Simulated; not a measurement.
**Run report: C4H6, geometry relaxation**

C4H6, SMILES C#CCC, computed with MP2/6-31G*, RHF.

The geometry comes from this level: PBE0-D4/def2-TZVP.

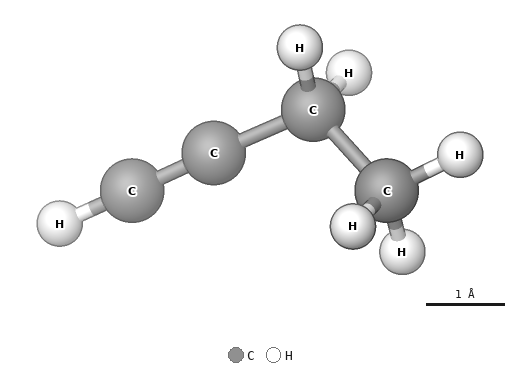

**Figure 1.** The input geometry (ball-and-stick view, seen at a tilt).

Input:
```yaml
crystal:
  periodic: [false, false, false]
  atoms:
    - {symbol: C, position_ang: [-0.710750, 1.680210, -1.381330]}
    - {symbol: C, position_ang: [-0.058400, 0.889370, -0.756470]}
    - {symbol: C, position_ang: [0.705410, -0.079680, 0.011620]}
    - {symbol: C, position_ang: [-0.176980, -0.989860, 0.861700]}
    - {symbol: H, position_ang: [-1.283760, 2.383410, -1.937480]}
    - {symbol: H, position_ang: [1.308110, -0.680710, -0.677310]}
    - {symbol: H, position_ang: [1.415170, 0.455960, 0.650710]}
    - {symbol: H, position_ang: [0.435830, -1.700320, 1.420050]}
    - {symbol: H, position_ang: [-0.763300, -0.406590, 1.573470]}
    - {symbol: H, position_ang: [-0.871330, -1.551790, 0.235040]}
basis:
  gaussian:
    orbitals: "6-31G*"
correlation:
  method: mp2
relax:
  f_tol: 0.002
output: {orbitals: {seedname: orbitals}}
```

Hardware: 1 thread of Arm Neoverse V2, 24 GiB of memory available, shared host.

Launch command:
```bash
dft run run.yaml --threads 1 --pin off --max-ram 3480MiB --events-out events.jsonl --progress --plain --runs-dir runs
```

What the program printed:
```
The last accepted step is kept in runs//last_step.txt (removed where the run ends without a failure and the disk answers)
Functional definition: HF
  name "HF"
  exchange = exact_x
  correlation = 0
these checks for a lower state are left out or cut short: cluster_reference
855 factors; integrals over basis functions are off by at most 3.0e-4 eV
mean field evaluation 1: about -4212.9593 eV, gradient 2.6e1 eV
mean field evaluation 2: about -4212.9590 eV, gradient 2.6e1 eV
mean field evaluation 4: about -4214.9776 eV, gradient 2.2e0 eV
mean field evaluation 8: about -4214.9941 eV, gradient 3.7e-3 eV
mean field -4214.99413197 eV, -154.8981773243 hartree, gradient 2.1e-6 eV, S^2 0.000000; 0 other end points of the search recorded, 0 dependent functions left out
4 core orbitals not correlated: weight in the atoms' cores, before any rotation towards them, 1.000 or more for the frozen orbitals, at most 0.000 for the correlated occupied ones
reference -4214.99413197 eV, -154.8981773243 hartree; 11, 11 occupied and 57, 57 virtual orbitals, 855 factors
second order -13.83319006 eV of doubles, -0.00000000 eV of singles
the calculation of the forces begins
relax step   1: F+E_penalty+E_count = -4228.82732203 eV  Δ(F+E_penalty+E_count) = +0.000e0 eV  max|allowed force component| = 1.331e0 eV/Å  Δτ_max = 0.0000 Å  (46 SCF iters, accepted)
these checks for a lower state are left out or cut short: starts, cluster_reference, orbital_swaps, neighbouring_geometries, increment
855 factors; integrals over basis functions are off by at most 3.0e-4 eV
mean field evaluation 16: about -4214.9412 eV, gradient 1.9e-6 eV
mean field -4214.94116458 eV, -154.8962308084 hartree, gradient 2.1e-6 eV, S^2 0.000000; 0 other end points of the search recorded, 0 dependent functions left out
4 core orbitals not correlated: weight in the atoms' cores, before any rotation towards them, 1.000 or more for the frozen orbitals, at most 0.000 for the correlated occupied ones
reference -4214.94116458 eV, -154.8962308084 hartree; 11, 11 occupied and 57, 57 virtual orbitals, 855 factors
second order -13.91023143 eV of doubles, -0.00000000 eV of singles
the calculation of the forces begins
relax step   2: F+E_penalty+E_count = -4228.85139601 eV  Δ(F+E_penalty+E_count) = -2.407e-2 eV  max|allowed force component| = 1.241e-1 eV/Å  Δτ_max = 0.0225 Å  (37 SCF iters, accepted)
these checks for a lower state are left out or cut short: starts, cluster_reference, orbital_swaps, neighbouring_geometries, increment
855 factors; integrals over basis functions are off by at most 3.0e-4 eV
mean field -4214.94068841 eV, -154.8962133096 hartree, gradient 2.0e-6 eV, S^2 0.000000; 0 other end points of the search recorded, 0 dependent functions left out
4 core orbitals not correlated: weight in the atoms' cores, before any rotation towards them, 1.000 or more for the frozen orbitals, at most 0.000 for the correlated occupied ones
reference -4214.94068841 eV, -154.8962133096 hartree; 11, 11 occupied and 57, 57 virtual orbitals, 855 factors
second order -13.91107138 eV of doubles, -0.00000000 eV of singles
the calculation of the forces begins
relax step   3: F+E_penalty+E_count = -4228.85175979 eV  Δ(F+E_penalty+E_count) = -3.638e-4 eV  max|allowed force component| = 4.345e-2 eV/Å  Δτ_max = 0.0025 Å  (38 SCF iters, accepted)
these checks for a lower state are left out or cut short: starts, cluster_reference, orbital_swaps, neighbouring_geometries, increment
855 factors; integrals over basis functions are off by at most 3.1e-4 eV
mean field evaluation 32: about -4214.9433 eV, gradient 2.4e-5 eV
mean field -4214.94164549 eV, -154.8962484816 hartree, gradient 2.0e-6 eV, S^2 0.000000; 0 other end points of the search recorded, 0 dependent functions left out
4 core orbitals not correlated: weight in the atoms' cores, before any rotation towards them, 1.000 or more for the frozen orbitals, at most 0.000 for the correlated occupied ones
reference -4214.94164549 eV, -154.8962484816 hartree; 11, 11 occupied and 57, 57 virtual orbitals, 855 factors
second order -13.91016185 eV of doubles, -0.00000000 eV of singles
the calculation of the forces begins
relax step   4: F+E_penalty+E_count = -4228.85180734 eV  Δ(F+E_penalty+E_count) = -4.755e-5 eV  max|allowed force component| = 2.661e-3 eV/Å  Δτ_max = 0.0011 Å  (40 SCF iters, accepted)
these checks for a lower state are left out or cut short: starts, cluster_reference, orbital_swaps, neighbouring_geometries, increment
855 factors; integrals over basis functions are off by at most 3.0e-4 eV
mean field -4214.94179170 eV, -154.8962538547 hartree, gradient 4.1e-6 eV, S^2 0.000000; 0 other end points of the search recorded, 0 dependent functions left out
4 core orbitals not correlated: weight in the atoms' cores, before any rotation towards them, 1.000 or more for the frozen orbitals, at most 0.000 for the correlated occupied ones
reference -4214.94179170 eV, -154.8962538547 hartree; 11, 11 occupied and 57, 57 virtual orbitals, 855 factors
second order -13.91001673 eV of doubles, -0.00000000 eV of singles
the calculation of the forces begins
relax step   5: F+E_penalty+E_count = -4228.85180843 eV  Δ(F+E_penalty+E_count) = -1.084e-6 eV  max|allowed force component| = 3.590e-3 eV/Å  Δτ_max = 0.0003 Å  (24 SCF iters, accepted)
these checks for a lower state are left out or cut short: starts, cluster_reference, orbital_swaps, neighbouring_geometries, increment
855 factors; integrals over basis functions are off by at most 3.0e-4 eV
mean field -4214.94170158 eV, -154.8962505430 hartree, gradient 2.0e-6 eV, S^2 0.000000; 0 other end points of the search recorded, 0 dependent functions left out
4 core orbitals not correlated: weight in the atoms' cores, before any rotation towards them, 1.000 or more for the frozen orbitals, at most 0.000 for the correlated occupied ones
reference -4214.94170158 eV, -154.8962505430 hartree; 11, 11 occupied and 57, 57 virtual orbitals, 855 factors
second order -13.91011004 eV of doubles, -0.00000000 eV of singles
the calculation of the forces begins
relax step   6: F+E_penalty+E_count = -4228.85181163 eV  Δ(F+E_penalty+E_count) = -3.199e-6 eV  max|allowed force component| = 1.732e-3 eV/Å  Δτ_max = 0.0008 Å  (38 SCF iters, accepted)
these checks for a lower state are left out or cut short: cluster_reference
855 factors; integrals over basis functions are off by at most 3.0e-4 eV
mean field evaluation 64: about -4214.9417 eV, gradient 3.7e-3 eV
```

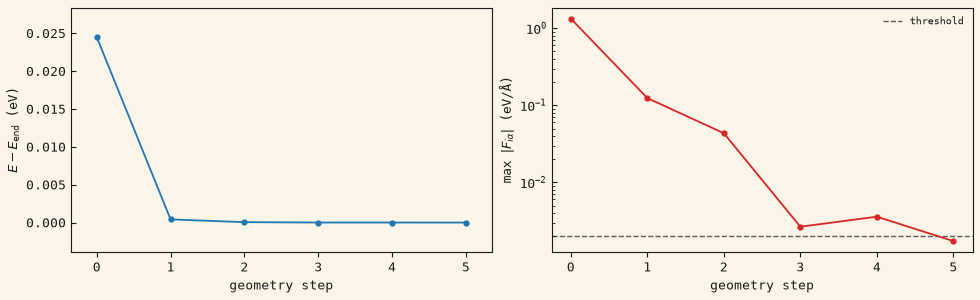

**Figure 2.** Progress of the relaxation, step by step (the first geometry is step 0 here and step 1 in the log).

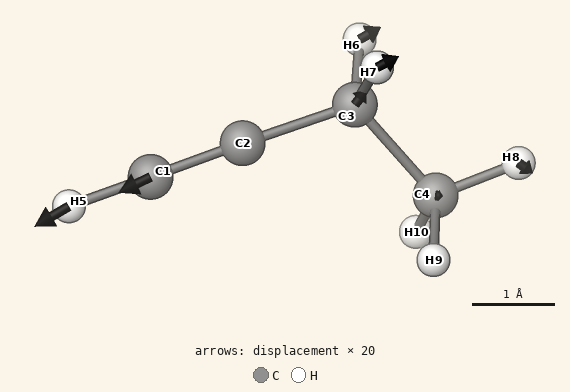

**Figure 3.** The starting structure with the displacements as black arrows, magnified 20 times (ball-and-stick view, seen at a tilt). The two geometries are laid on each other by the best rigid fit. After 5 geometry steps the energy has fallen by 0.024 eV. Largest force component: 1.3 eV/Å at the start, 0.0017 eV/Å at the end. H5 moves most after the best rigid fit: 0.025 Å. By element the largest moves are H 0.025 Å, C 0.022 Å. Among the contacts that change: C1–C2 1.201 → 1.221 Å, C2–C3 1.453 → 1.465 Å, C3–C4 1.526 → 1.532 Å. (Atoms are counted from 1 in the order of the input.)

```
mean field -4214.94170158 eV, -154.8962505430 hartree, gradient 2.0e-6 eV, S^2 0.000000; 1 other end points of the search recorded, 0 dependent functions left out
4 core orbitals not correlated: weight in the atoms' cores, before any rotation towards them, 1.000 or more for the frozen orbitals, at most 0.000 for the correlated occupied ones
reference -4214.94170158 eV, -154.8962505430 hartree; 11, 11 occupied and 57, 57 virtual orbitals, 855 factors
second order -13.91011004 eV of doubles, -0.00000000 eV of singles
the calculation of the forces begins
Total energy: -4228.85181163 eV, -155.4074376585 hartree
Atom 0 at    -0.724628     1.693819    -1.391771 Å, force    -0.000727    -0.001732     0.001589 eV/Å
Atom 1 at    -0.057185     0.891540    -0.758604 Å, force     0.000117     0.001426    -0.001243 eV/Å
Atom 2 at     0.716300    -0.083901     0.014187 Å, force     0.000164     0.000152    -0.000174 eV/Å
Atom 3 at    -0.176522    -0.993466     0.864713 Å, force     0.000034    -0.000032     0.000010 eV/Å
Atom 4 at    -1.300686     2.397851    -1.948119 Å, force     0.000624     0.000203    -0.000225 eV/Å
Atom 5 at     1.318155    -0.691058    -0.671698 Å, force    -0.000080    -0.000450    -0.000049 eV/Å
Atom 6 at     1.425285     0.448042     0.658925 Å, force    -0.000086     0.000020     0.000425 eV/Å
Atom 7 at     0.431441    -1.707693     1.427144 Å, force    -0.000187     0.000319    -0.000239 eV/Å
Atom 8 at    -0.762057    -0.403357     1.573397 Å, force     0.000059    -0.000073    -0.000197 eV/Å
Atom 9 at    -0.870105    -1.551777     0.231826 Å, force     0.000082     0.000166     0.000103 eV/Å
Dipole moment:     0.047654    -0.087639     0.071191 e Å
Checks for a lower state left out: cluster_reference
```

Trajectory as extended XYZ (Å, eV, eV/Å), 6 frames, from step=1 to step=6:
```
10
Properties=species:S:1:pos:R:3:forces:R:3 step=1 energy=-4228.82732
C    -0.7107    1.6802   -1.3813   -1.0991   1.3312  -1.0516
C    -0.0584    0.8894   -0.7565    0.8617  -1.1049   0.8773
C     0.7054   -0.0797    0.0116    0.2863  -0.1113   0.0715
C    -0.1770   -0.9899    0.8617   -0.0721  -0.0682   0.0638
H    -1.2838    2.3834   -1.9375   -0.0418   0.0559  -0.0443
H     1.3081   -0.6807   -0.6773    0.0340  -0.0583   0.0045
H     1.4152    0.4560    0.6507    0.0375  -0.0159   0.0535
H     0.4358   -1.7003    1.4201    0.0298  -0.0456   0.0370
H    -0.7633   -0.4066    1.5735   -0.0151   0.0399   0.0310
H    -0.8713   -1.5518    0.2350   -0.0213  -0.0229  -0.0426
10
Properties=species:S:1:pos:R:3:forces:R:3 step=2 energy=-4228.85140
C    -0.7226    1.6938   -1.3920    0.0162  -0.0250   0.0201
C    -0.0580    0.8903   -0.7573   -0.0773   0.0892  -0.0704
C     0.7125   -0.0829    0.0137    0.1241  -0.0507   0.0334
C    -0.1754   -0.9930    0.8643   -0.0579  -0.0321   0.0319
H    -1.2973    2.3977   -1.9485   -0.0164   0.0216  -0.0170
H     1.3156   -0.6896   -0.6714    0.0013  -0.0059  -0.0081
H     1.4226    0.4482    0.6578    0.0025   0.0071   0.0069
H     0.4337   -1.7064    1.4256    0.0131  -0.0082   0.0061
H    -0.7615   -0.4053    1.5743   -0.0022   0.0082   0.0058
H    -0.8696   -1.5527    0.2335   -0.0034  -0.0043  -0.0087
10
Properties=species:S:1:pos:R:3:forces:R:3 step=3 energy=-4228.85176
C    -0.7237    1.6942   -1.3922    0.0096  -0.0167   0.0136
C    -0.0581    0.8910   -0.7580   -0.0292   0.0427  -0.0346
C     0.7149   -0.0835    0.0140    0.0435  -0.0186   0.0126
C    -0.1761   -0.9933    0.8646   -0.0205  -0.0155   0.0149
H    -1.2995    2.3983   -1.9487   -0.0013   0.0025  -0.0019
H     1.3174   -0.6906   -0.6716   -0.0042   0.0012  -0.0017
H     1.4245    0.4480    0.6586   -0.0041   0.0022  -0.0005
H     0.4325   -1.7072    1.4265    0.0026  -0.0015   0.0011
H    -0.7619   -0.4044    1.5741    0.0019   0.0023  -0.0011
H    -0.8701   -1.5524    0.2327    0.0018   0.0013  -0.0023
10
Properties=species:S:1:pos:R:3:forces:R:3 step=4 energy=-4228.85181
C    -0.7241    1.6943   -1.3923   -0.0025  -0.0019   0.0019
C    -0.0580    0.8915   -0.7584    0.0027   0.0025  -0.0026
C     0.7159   -0.0838    0.0142    0.0023  -0.0020   0.0017
C    -0.1764   -0.9937    0.8649   -0.0021  -0.0009   0.0009
H    -1.3003    2.3983   -1.9486    0.0013  -0.0004   0.0004
H     1.3178   -0.6909   -0.6718   -0.0013   0.0012   0.0002
H     1.4250    0.4482    0.6589   -0.0014   0.0001  -0.0011
H     0.4319   -1.7078    1.4272   -0.0001   0.0012  -0.0010
H    -0.7619   -0.4038    1.5738    0.0006  -0.0003  -0.0007
H    -0.8700   -1.5522    0.2322    0.0007   0.0006   0.0004
10
Properties=species:S:1:pos:R:3:forces:R:3 step=5 energy=-4228.85181
C    -0.7241    1.6942   -1.3921   -0.0029  -0.0012   0.0014
C    -0.0578    0.8914   -0.7584    0.0036   0.0012  -0.0015
C     0.7161   -0.0839    0.0142   -0.0017  -0.0002   0.0004
C    -0.1764   -0.9936    0.8648    0.0004  -0.0001   0.0001
H    -1.3004    2.3981   -1.9484    0.0009   0.0002  -0.0002
H     1.3179   -0.6909   -0.6718   -0.0002   0.0001   0.0002
H     1.4250    0.4482    0.6589   -0.0002  -0.0002  -0.0001
H     0.4318   -1.7077    1.4271   -0.0002   0.0000   0.0000
H    -0.7620   -0.4037    1.5737    0.0002   0.0000  -0.0002
H    -0.8700   -1.5521    0.2321    0.0002   0.0002   0.0000
10
Properties=species:S:1:pos:R:3:forces:R:3 step=6 energy=-4228.85181
C    -0.7246    1.6938   -1.3918   -0.0007  -0.0017   0.0016
C    -0.0572    0.8915   -0.7586    0.0001   0.0014  -0.0012
C     0.7163   -0.0839    0.0142    0.0002   0.0002  -0.0002
C    -0.1765   -0.9935    0.8647    0.0000   0.0000   0.0000
H    -1.3007    2.3979   -1.9481    0.0006   0.0002  -0.0002
H     1.3182   -0.6911   -0.6717   -0.0001  -0.0004   0.0000
H     1.4253    0.4480    0.6589   -0.0001   0.0000   0.0004
H     0.4314   -1.7077    1.4271   -0.0002   0.0003  -0.0002
H    -0.7621   -0.4034    1.5734    0.0001  -0.0001  -0.0002
H    -0.8701   -1.5518    0.2318    0.0001   0.0002   0.0001
```

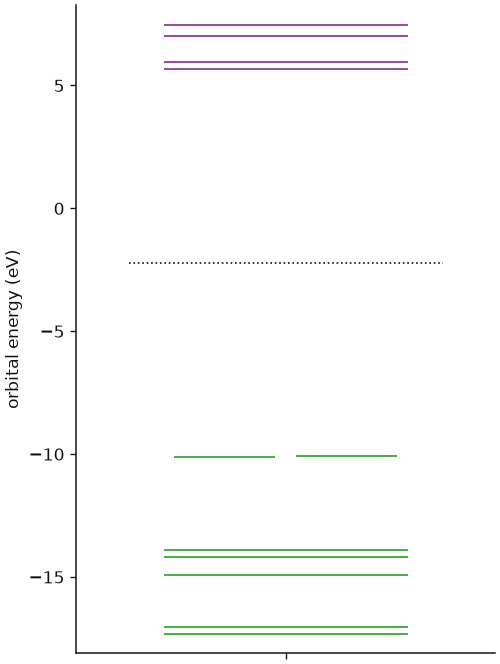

**Figure 4.** Orbital energies near the frontier (SCF reference); the dotted line parts filled from empty levels, and levels within 0.02 eV of each other stand side by side. Highest filled −10.09 eV, lowest empty 5.66 eV, 15.75 eV apart.

Summary:

```csv
quantity,value
outcome,converged
total energy,−155.407438 hartree
SCF energy,−154.896251 hartree
MP2 energy,−155.407438 hartree
correlation energy,−0.511187 hartree
basis functions,72
largest force,0.002 eV/Å
SCF solution under orbital rotations,stable
HOMO of the SCF reference,−10.09 eV
LUMO of the SCF reference,5.66 eV
wall time,10 s
peak memory,0.15 GiB
```
